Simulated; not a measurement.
CH6BFO2: molecular dynamics (part 1 of 3)

- system: CH6BFO2
- method: RKS PBE0-D4/def2-SVP

It belongs to a series of runs on one base structure; here: dynamics from the highest image of the converged band. Figures and captions count atoms from 1; the log counts them from 0 in places.

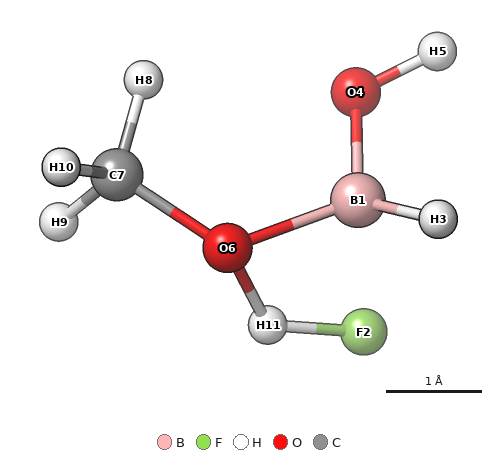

*The structure as given in the input (ball-and-stick view, seen at a tilt; atoms are numbered from 1 in the order of the input).*

Bond lengths as drawn: B–H 1.21 Å, B–O 1.37 to 1.50 Å, C–H 1.10 Å, C–O 1.42 Å, F–H 1.14 Å and H–O 0.96 to 1.23 Å.

### Results in brief

```tsv
quantity	value
outcome	finished
mean temperature over the second half	482 K
trajectory	200 steps, 100 fs
ensemble	nve
temperature in the input	100.0 K
time step	0.5 fs
potential energy (last step)	−8608.4731 eV
mean-field energy (last step)	−8608.3597 eV
largest force (length of the vector) (last step)	4.373 eV/Å
hardware	2 threads of Arm Neoverse V1, 24 GiB of memory available, shared host
wall time	8 min (CPU time 16 min)
peak memory	0.2 GiB
```

### Notes

So short a trajectory is not equilibrated.

### The input
```yaml
crystal:
  periodic: [false, false, false]
  atoms:
    - { symbol: B, position_ang: [-0.209053, 0.221867, 0.029978] }
    - { symbol: F, position_ang: [0.134984, -0.107317, 1.670689] }
    - { symbol: H, position_ang: [0.791925, -0.116, -0.557288] }
    - { symbol: O, position_ang: [-1.450552, -0.250195, -0.300249] }
    - { symbol: H, position_ang: [-1.407565, -1.077589, -0.784762] }
    - { symbol: O, position_ang: [-0.232647, 1.648636, 0.492543] }
    - { symbol: C, position_ang: [-1.39281, 2.459114, 0.363268] }
    - { symbol: H, position_ang: [-2.167849, 1.923385, -0.200488] }
    - { symbol: H, position_ang: [-1.784288, 2.713335, 1.358918] }
    - { symbol: H, position_ang: [-1.118273, 3.386109, -0.159524] }
    - { symbol: H, position_ang: [-0.015968, 1.008956, 1.515614] }
basis:
  gaussian: { orbitals: def2-SVP }
hamiltonian:
  xc: pbe0
  dispersion: d4
md:
  timestep: 0.5
  n_steps: 200
  ensemble: nve
  temperature: 100.0
  initial_velocities: maxwell_boltzmann
  seed: 7137
```

Launch command:
```bash
dft run input.yaml --threads 2 --pin off --max-ram 3072MiB --backend cpu --events-out ev --progress --plain --runs-dir out
```

### The program's output
```
Engine: dft, aarch64-unknown-linux-gnu
Functional definition: PBE0
  parameter a = 0.25
  parameter kappa = 0.804
  parameter beta = 0.06672455060314922
  exchange = (1 - a)*pbe_x(kappa = kappa, mu = beta*pi^2/3) + a*exact_x
  correlation = pbe_c(beta = beta)
1084 factors; integrals over basis functions are off by at most 3.6e-4 eV
mean field evaluation 1: about -8602.7339 eV, gradient 5.4e1 eV
mean field evaluation 2: about -8599.5995 eV, gradient 6.9e1 eV
mean field evaluation 4: about -8607.9834 eV, gradient 2.4e0 eV
mean field evaluation 8: about -8608.0484 eV, gradient 4.0e-2 eV
mean field -8608.04842232 eV, -316.3399447756 hartree, gradient 6.1e-5 eV, S^2 0.000000; 0 other end points of the search recorded, 0 dependent functions left out
the calculation of the forces begins
reference -8608.04844745 eV, -316.3399456990 hartree; 21, 21 occupied and 79, 79 virtual orbitals, 1084 factors
md step     0: t =     0.00 fs  T =   100.0 K  F+E_penalty+E_count = -8608.18270439 eV  E_kin = 0.116334 eV  conserved = -8608.06637040 eV  (25 SCF iters)
these checks for a lower state are left out or cut short: starts, cluster_reference, orbital_swaps, neighbouring_geometries, increment
1084 factors; integrals over basis functions are off by at most 3.6e-4 eV
mean field evaluation 16: about -8607.9893 eV, gradient 7.4e-1 eV
mean field -8608.04618668 eV, -316.3398626173 hartree, gradient 9.5e-6 eV, S^2 0.000000; 0 other end points of the search recorded, 0 dependent functions left out
the calculation of the forces begins
reference -8608.04621180 eV, -316.3398635404 hartree; 21, 21 occupied and 79, 79 virtual orbitals, 1084 factors
md step     1: t =     0.50 fs  T =    98.1 K  F+E_penalty+E_count = -8608.18042109 eV  E_kin = 0.114085 eV  conserved = -8608.06633628 eV  (31 SCF iters)
[... from here on the SCF iterations and repeated set-up lines of each step are left out, up to the last step ...]
md step     2: t =     1.00 fs  T =    92.6 K  F+E_penalty+E_count = -8608.17391196 eV  E_kin = 0.107669 eV  conserved = -8608.06624279 eV  (31 SCF iters)
md step     3: t =     1.50 fs  T =    84.7 K  F+E_penalty+E_count = -8608.16464948 eV  E_kin = 0.098526 eV  conserved = -8608.06612384 eV  (31 SCF iters)
md step     4: t =     2.00 fs  T =    76.1 K  F+E_penalty+E_count = -8608.15450908 eV  E_kin = 0.088491 eV  conserved = -8608.06601767 eV  (31 SCF iters)
md step     5: t =     2.50 fs  T =    68.1 K  F+E_penalty+E_count = -8608.14516736 eV  E_kin = 0.079213 eV  conserved = -8608.06595429 eV  (31 SCF iters)
md step     6: t =     3.00 fs  T =    61.6 K  F+E_penalty+E_count = -8608.13763610 eV  E_kin = 0.071692 eV  conserved = -8608.06594448 eV  (31 SCF iters)
md step     7: t =     3.50 fs  T =    56.8 K  F+E_penalty+E_count = -8608.13208315 eV  E_kin = 0.066104 eV  conserved = -8608.06597934 eV  (31 SCF iters)
md step     8: t =     4.00 fs  T =    53.2 K  F+E_penalty+E_count = -8608.12797784 eV  E_kin = 0.061945 eV  conserved = -8608.06603315 eV  (31 SCF iters)
md step     9: t =     4.50 fs  T =    50.2 K  F+E_penalty+E_count = -8608.12449542 eV  E_kin = 0.058421 eV  conserved = -8608.06607477 eV  (31 SCF iters)
md step    10: t =     5.00 fs  T =    47.2 K  F+E_penalty+E_count = -8608.12099888 eV  E_kin = 0.054917 eV  conserved = -8608.06608236 eV  (31 SCF iters)
md step    11: t =     5.50 fs  T =    44.1 K  F+E_penalty+E_count = -8608.11737098 eV  E_kin = 0.051316 eV  conserved = -8608.06605452 eV  (31 SCF iters)
md step    12: t =     6.00 fs  T =    41.3 K  F+E_penalty+E_count = -8608.11403781 eV  E_kin = 0.048029 eV  conserved = -8608.06600853 eV  (24 SCF iters)
md step    13: t =     6.50 fs  T =    39.3 K  F+E_penalty+E_count = -8608.11170849 eV  E_kin = 0.045742 eV  conserved = -8608.06596674 eV  (24 SCF iters)
md step    14: t =     7.00 fs  T =    38.8 K  F+E_penalty+E_count = -8608.11103324 eV  E_kin = 0.045091 eV  conserved = -8608.06594200 eV  (24 SCF iters)
md step    15: t =     7.50 fs  T =    39.9 K  F+E_penalty+E_count = -8608.11240690 eV  E_kin = 0.046475 eV  conserved = -8608.06593165 eV  (31 SCF iters)
md step    16: t =     8.00 fs  T =    43.0 K  F+E_penalty+E_count = -8608.11600027 eV  E_kin = 0.050074 eV  conserved = -8608.06592582 eV  (27 SCF iters)
md step    17: t =     8.50 fs  T =    48.1 K  F+E_penalty+E_count = -8608.12190709 eV  E_kin = 0.055989 eV  conserved = -8608.06591853 eV  (31 SCF iters)
md step    18: t =     9.00 fs  T =    55.3 K  F+E_penalty+E_count = -8608.13023691 eV  E_kin = 0.064324 eV  conserved = -8608.06591273 eV  (32 SCF iters)
md step    19: t =     9.50 fs  T =    64.6 K  F+E_penalty+E_count = -8608.14107204 eV  E_kin = 0.075154 eV  conserved = -8608.06591778 eV  (31 SCF iters)
md step    20: t =    10.00 fs  T =    76.0 K  F+E_penalty+E_count = -8608.15432875 eV  E_kin = 0.088387 eV  conserved = -8608.06594197 eV  (31 SCF iters)
md step    21: t =    10.50 fs  T =    89.1 K  F+E_penalty+E_count = -8608.16962712 eV  E_kin = 0.103639 eV  conserved = -8608.06598800 eV  (31 SCF iters)
md step    22: t =    11.00 fs  T =   103.3 K  F+E_penalty+E_count = -8608.18625192 eV  E_kin = 0.120202 eV  conserved = -8608.06605022 eV  (31 SCF iters)
md step    23: t =    11.50 fs  T =   117.9 K  F+E_penalty+E_count = -8608.20324457 eV  E_kin = 0.137129 eV  conserved = -8608.06611517 eV  (32 SCF iters)
md step    24: t =    12.00 fs  T =   131.9 K  F+E_penalty+E_count = -8608.21961982 eV  E_kin = 0.153455 eV  conserved = -8608.06616449 eV  (31 SCF iters)
md step    25: t =    12.50 fs  T =   144.8 K  F+E_penalty+E_count = -8608.23465941 eV  E_kin = 0.168479 eV  conserved = -8608.06618063 eV  (31 SCF iters)
md step    26: t =    13.00 fs  T =   156.5 K  F+E_penalty+E_count = -8608.24818690 eV  E_kin = 0.182032 eV  conserved = -8608.06615509 eV  (31 SCF iters)
md step    27: t =    13.50 fs  T =   167.3 K  F+E_penalty+E_count = -8608.26068918 eV  E_kin = 0.194592 eV  conserved = -8608.06609679 eV  (31 SCF iters)
md step    28: t =    14.00 fs  T =   178.1 K  F+E_penalty+E_count = -8608.27316603 eV  E_kin = 0.207133 eV  conserved = -8608.06603259 eV  (31 SCF iters)
md step    29: t =    14.50 fs  T =   189.7 K  F+E_penalty+E_count = -8608.28670854 eV  E_kin = 0.220713 eV  conserved = -8608.06599545 eV  (31 SCF iters)
md step    30: t =    15.00 fs  T =   202.8 K  F+E_penalty+E_count = -8608.30198796 eV  E_kin = 0.235982 eV  conserved = -8608.06600570 eV  (31 SCF iters)
md step    31: t =    15.50 fs  T =   217.4 K  F+E_penalty+E_count = -8608.31894324 eV  E_kin = 0.252885 eV  conserved = -8608.06605789 eV  (31 SCF iters)
md step    32: t =    16.00 fs  T =   232.7 K  F+E_penalty+E_count = -8608.33686506 eV  E_kin = 0.270742 eV  conserved = -8608.06612259 eV  (30 SCF iters, 3 dispersion substeps)
md step    33: t =    16.50 fs  T =   248.1 K  F+E_penalty+E_count = -8608.35482890 eV  E_kin = 0.288661 eV  conserved = -8608.06616762 eV  (31 SCF iters, 3 dispersion substeps)
md step    34: t =    17.00 fs  T =   263.1 K  F+E_penalty+E_count = -8608.37219458 eV  E_kin = 0.306019 eV  conserved = -8608.06617514 eV  (26 SCF iters, 3 dispersion substeps)
md step    35: t =    17.50 fs  T =   277.4 K  F+E_penalty+E_count = -8608.38888778 eV  E_kin = 0.322737 eV  conserved = -8608.06615035 eV  (31 SCF iters, 3 dispersion substeps)
md step    36: t =    18.00 fs  T =   291.6 K  F+E_penalty+E_count = -8608.40533683 eV  E_kin = 0.339223 eV  conserved = -8608.06611394 eV  (31 SCF iters, 3 dispersion substeps)
md step    37: t =    18.50 fs  T =   306.1 K  F+E_penalty+E_count = -8608.42215725 eV  E_kin = 0.356067 eV  conserved = -8608.06609060 eV  (31 SCF iters, 3 dispersion substeps)
md step    38: t =    19.00 fs  T =   321.2 K  F+E_penalty+E_count = -8608.43977698 eV  E_kin = 0.373682 eV  conserved = -8608.06609547 eV  (31 SCF iters, 3 dispersion substeps)
md step    39: t =    19.50 fs  T =   337.0 K  F+E_penalty+E_count = -8608.45819578 eV  E_kin = 0.392067 eV  conserved = -8608.06612925 eV  (31 SCF iters, 3 dispersion substeps)
md step    40: t =    20.00 fs  T =   353.1 K  F+E_penalty+E_count = -8608.47697403 eV  E_kin = 0.410796 eV  conserved = -8608.06617792 eV  (32 SCF iters, 3 dispersion substeps)
md step    41: t =    20.50 fs  T =   369.0 K  F+E_penalty+E_count = -8608.49544797 eV  E_kin = 0.429228 eV  conserved = -8608.06621955 eV  (31 SCF iters, 3 dispersion substeps)
md step    42: t =    21.00 fs  T =   384.1 K  F+E_penalty+E_count = -8608.51306978 eV  E_kin = 0.446836 eV  conserved = -8608.06623382 eV  (31 SCF iters, 3 dispersion substeps)
md step    43: t =    21.50 fs  T =   398.4 K  F+E_penalty+E_count = -8608.52971294 eV  E_kin = 0.463498 eV  conserved = -8608.06621514 eV  (31 SCF iters, 3 dispersion substeps)
md step    44: t =    22.00 fs  T =   412.2 K  F+E_penalty+E_count = -8608.54576113 eV  E_kin = 0.479584 eV  conserved = -8608.06617711 eV  (31 SCF iters, 3 dispersion substeps)
md step    45: t =    22.50 fs  T =   426.1 K  F+E_penalty+E_count = -8608.56188972 eV  E_kin = 0.495740 eV  conserved = -8608.06614967 eV  (31 SCF iters, 3 dispersion substeps)
md step    46: t =    23.00 fs  T =   440.5 K  F+E_penalty+E_count = -8608.57860680 eV  E_kin = 0.512444 eV  conserved = -8608.06616247 eV  (31 SCF iters, 3 dispersion substeps)
md step    47: t =    23.50 fs  T =   455.2 K  F+E_penalty+E_count = -8608.59580630 eV  E_kin = 0.529581 eV  conserved = -8608.06622481 eV  (31 SCF iters, 3 dispersion substeps)
md step    48: t =    24.00 fs  T =   469.6 K  F+E_penalty+E_count = -8608.61262830 eV  E_kin = 0.546310 eV  conserved = -8608.06631847 eV  (30 SCF iters, 3 dispersion substeps)
md step    49: t =    24.50 fs  T =   482.5 K  F+E_penalty+E_count = -8608.62773722 eV  E_kin = 0.561328 eV  conserved = -8608.06640900 eV  (30 SCF iters, 3 dispersion substeps)
md step    50: t =    25.00 fs  T =   492.9 K  F+E_penalty+E_count = -8608.63984301 eV  E_kin = 0.573374 eV  conserved = -8608.06646919 eV  (30 SCF iters, 3 dispersion substeps)
md step    51: t =    25.50 fs  T =   500.0 K  F+E_penalty+E_count = -8608.64812082 eV  E_kin = 0.581626 eV  conserved = -8608.06649448 eV  (25 SCF iters, 3 dispersion substeps)
md step    52: t =    26.00 fs  T =   503.5 K  F+E_penalty+E_count = -8608.65229192 eV  E_kin = 0.585792 eV  conserved = -8608.06650034 eV  (30 SCF iters, 3 dispersion substeps)
md step    53: t =    26.50 fs  T =   503.6 K  F+E_penalty+E_count = -8608.65240273 eV  E_kin = 0.585898 eV  conserved = -8608.06650474 eV  (30 SCF iters, 3 dispersion substeps)
md step    54: t =    27.00 fs  T =   500.3 K  F+E_penalty+E_count = -8608.64855926 eV  E_kin = 0.582048 eV  conserved = -8608.06651152 eV  (29 SCF iters, 3 dispersion substeps)
md step    55: t =    27.50 fs  T =   493.7 K  F+E_penalty+E_count = -8608.64086516 eV  E_kin = 0.574358 eV  conserved = -8608.06650680 eV  (30 SCF iters, 3 dispersion substeps)
md step    56: t =    28.00 fs  T =   484.1 K  F+E_penalty+E_count = -8608.62961618 eV  E_kin = 0.563146 eV  conserved = -8608.06647044 eV  (30 SCF iters, 3 dispersion substeps)
md step    57: t =    28.50 fs  T =   472.1 K  F+E_penalty+E_count = -8608.61559420 eV  E_kin = 0.549204 eV  conserved = -8608.06638985 eV  (30 SCF iters, 3 dispersion substeps)
md step    58: t =    29.00 fs  T =   459.0 K  F+E_penalty+E_count = -8608.60025004 eV  E_kin = 0.533982 eV  conserved = -8608.06626804 eV  (29 SCF iters, 3 dispersion substeps)
md step    59: t =    29.50 fs  T =   446.6 K  F+E_penalty+E_count = -8608.58564927 eV  E_kin = 0.519526 eV  conserved = -8608.06612330 eV  (28 SCF iters, 3 dispersion substeps)
md step    60: t =    30.00 fs  T =   436.8 K  F+E_penalty+E_count = -8608.57417636 eV  E_kin = 0.508191 eV  conserved = -8608.06598530 eV  (28 SCF iters, 3 dispersion substeps)
md step    61: t =    30.50 fs  T =   431.7 K  F+E_penalty+E_count = -8608.56806184 eV  E_kin = 0.502174 eV  conserved = -8608.06588823 eV  (29 SCF iters, 3 dispersion substeps)
md step    62: t =    31.00 fs  T =   432.4 K  F+E_penalty+E_count = -8608.56883922 eV  E_kin = 0.502977 eV  conserved = -8608.06586198 eV  (29 SCF iters, 3 dispersion substeps)
md step    63: t =    31.50 fs  T =   439.2 K  F+E_penalty+E_count = -8608.57688749 eV  E_kin = 0.510969 eV  conserved = -8608.06591805 eV  (30 SCF iters, 3 dispersion substeps)
md step    64: t =    32.00 fs  T =   451.5 K  F+E_penalty+E_count = -8608.59126990 eV  E_kin = 0.525231 eV  conserved = -8608.06603937 eV  (30 SCF iters, 3 dispersion substeps)
md step    65: t =    32.50 fs  T =   467.5 K  F+E_penalty+E_count = -8608.61002072 eV  E_kin = 0.543838 eV  conserved = -8608.06618272 eV  (29 SCF iters, 3 dispersion substeps)
md step    66: t =    33.00 fs  T =   485.3 K  F+E_penalty+E_count = -8608.63082663 eV  E_kin = 0.564528 eV  conserved = -8608.06629862 eV  (29 SCF iters, 3 dispersion substeps)
md step    67: t =    33.50 fs  T =   503.2 K  F+E_penalty+E_count = -8608.65179747 eV  E_kin = 0.585440 eV  conserved = -8608.06635711 eV  (29 SCF iters, 3 dispersion substeps)
md step    68: t =    34.00 fs  T =   520.5 K  F+E_penalty+E_count = -8608.67193156 eV  E_kin = 0.605568 eV  conserved = -8608.06636361 eV  (29 SCF iters, 3 dispersion substeps)
md step    69: t =    34.50 fs  T =   537.0 K  F+E_penalty+E_count = -8608.69104070 eV  E_kin = 0.624688 eV  conserved = -8608.06635241 eV  (27 SCF iters, 3 dispersion substeps)
md step    70: t =    35.00 fs  T =   552.6 K  F+E_penalty+E_count = -8608.70922264 eV  E_kin = 0.642857 eV  conserved = -8608.06636585 eV  (29 SCF iters, 3 dispersion substeps)
md step    71: t =    35.50 fs  T =   567.2 K  F+E_penalty+E_count = -8608.72621886 eV  E_kin = 0.659793 eV  conserved = -8608.06642598 eV  (29 SCF iters, 3 dispersion substeps)
md step    72: t =    36.00 fs  T =   579.8 K  F+E_penalty+E_count = -8608.74105415 eV  E_kin = 0.674529 eV  conserved = -8608.06652525 eV  (29 SCF iters, 3 dispersion substeps)
md step    73: t =    36.50 fs  T =   589.3 K  F+E_penalty+E_count = -8608.75214345 eV  E_kin = 0.685513 eV  conserved = -8608.06663018 eV  (29 SCF iters, 3 dispersion substeps)
md step    74: t =    37.00 fs  T =   594.1 K  F+E_penalty+E_count = -8608.75779943 eV  E_kin = 0.691101 eV  conserved = -8608.06669883 eV  (29 SCF iters, 3 dispersion substeps)
md step    75: t =    37.50 fs  T =   593.3 K  F+E_penalty+E_count = -8608.75688359 eV  E_kin = 0.690186 eV  conserved = -8608.06669807 eV  (30 SCF iters, 3 dispersion substeps)
md step    76: t =    38.00 fs  T =   586.9 K  F+E_penalty+E_count = -8608.74932529 eV  E_kin = 0.682709 eV  conserved = -8608.06661633 eV  (30 SCF iters, 3 dispersion substeps)
md step    77: t =    38.50 fs  T =   575.8 K  F+E_penalty+E_count = -8608.73630526 eV  E_kin = 0.669836 eV  conserved = -8608.06646945 eV  (30 SCF iters, 3 dispersion substeps)
md step    78: t =    39.00 fs  T =   561.9 K  F+E_penalty+E_count = -8608.72001363 eV  E_kin = 0.653717 eV  conserved = -8608.06629698 eV  (30 SCF iters, 3 dispersion substeps)
md step    79: t =    39.50 fs  T =   547.5 K  F+E_penalty+E_count = -8608.70303904 eV  E_kin = 0.636890 eV  conserved = -8608.06614859 eV  (30 SCF iters, 3 dispersion substeps)
md step    80: t =    40.00 fs  T =   534.3 K  F+E_penalty+E_count = -8608.68761316 eV  E_kin = 0.621552 eV  conserved = -8608.06606123 eV  (30 SCF iters, 3 dispersion substeps)
md step    81: t =    40.50 fs  T =   523.5 K  F+E_penalty+E_count = -8608.67505443 eV  E_kin = 0.609014 eV  conserved = -8608.06604020 eV  (30 SCF iters, 3 dispersion substeps)
md step    82: t =    41.00 fs  T =   515.4 K  F+E_penalty+E_count = -8608.66568880 eV  E_kin = 0.599630 eV  conserved = -8608.06605875 eV  (30 SCF iters, 3 dispersion substeps)
md step    83: t =    41.50 fs  T =   509.9 K  F+E_penalty+E_count = -8608.65925669 eV  E_kin = 0.593180 eV  conserved = -8608.06607651 eV  (30 SCF iters, 3 dispersion substeps)
md step    84: t =    42.00 fs  T =   506.7 K  F+E_penalty+E_count = -8608.65551944 eV  E_kin = 0.589452 eV  conserved = -8608.06606731 eV  (30 SCF iters, 3 dispersion substeps)
md step    85: t =    42.50 fs  T =   506.0 K  F+E_penalty+E_count = -8608.65465613 eV  E_kin = 0.588622 eV  conserved = -8608.06603403 eV  (30 SCF iters, 3 dispersion substeps)
```
